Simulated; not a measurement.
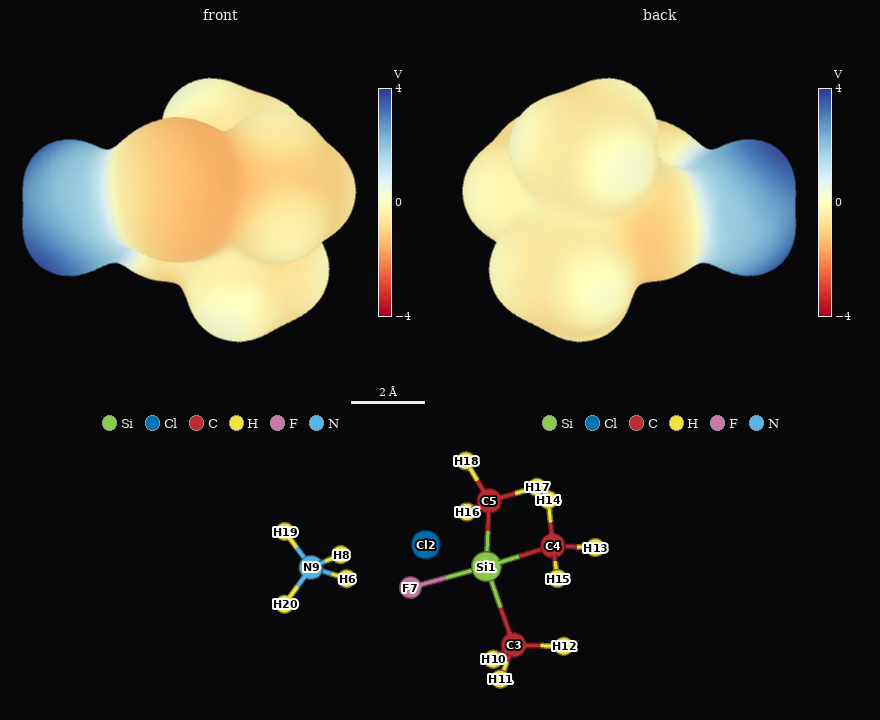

Figure. C₃H₉FSi···Cl···NH₄. The electrostatic potential painted on the density surface at 0.002 e/bohr³, seen from the front and from behind; the colour scale runs from red (negative) to blue (positive). The bare structure is drawn below in the same view.

A transition-state structure; geometry: PBE0-D4/def2-TZVP.

Level of theory: RKS PBE0-D4/def2-TZVPP.

```xyz
20

Si   -0.5759    0.1550    0.1108
Cl    1.4569    1.5121   -0.0021
C    -1.7490   -0.1939   -1.3213
C    -1.3236    1.8003    0.7100
C    -0.7064   -0.8888    1.6665
H     2.0260   -1.1279   -0.8115
F     0.5685   -1.0295   -0.6207
H     2.8225    0.2265   -0.5409
N     3.0347   -0.7733   -0.8438
H    -1.7827   -1.2510   -1.5889
H    -1.4098    0.3589   -2.2040
H    -2.7579    0.1567   -1.0921
H    -2.3739    1.6110    0.9645
H    -0.8190    2.1932    1.5948
H    -1.2978    2.5725   -0.0626
H    -0.6820   -1.9592    1.4561
H    -1.6230   -0.6505    2.2116
H     0.1316   -0.6545    2.3309
H     3.6342   -1.2488   -0.1800
H     3.4265   -0.8087   -1.7774
```

Describe the electrostatic potential map.

Answer. The most negative region (about −1.5 V) lies over Cl2, the most positive (about +3.6 V) over H19 and H20.

Time and hardware: the PBE0-D4/def2-TZVPP run behind this (20 atoms in its input) took 3.8 s (wall time) on one NVIDIA H100 GPU, with 4 threads of AMD EPYC 7R13. Launch command: `dft run in.yaml --threads 4 --pin off --events-out ev --progress --plain --max-ram 66560MiB --backend cuda --devices 0, --max-vram 37GiB`. The host and GPU were shared, and the program was a development build.
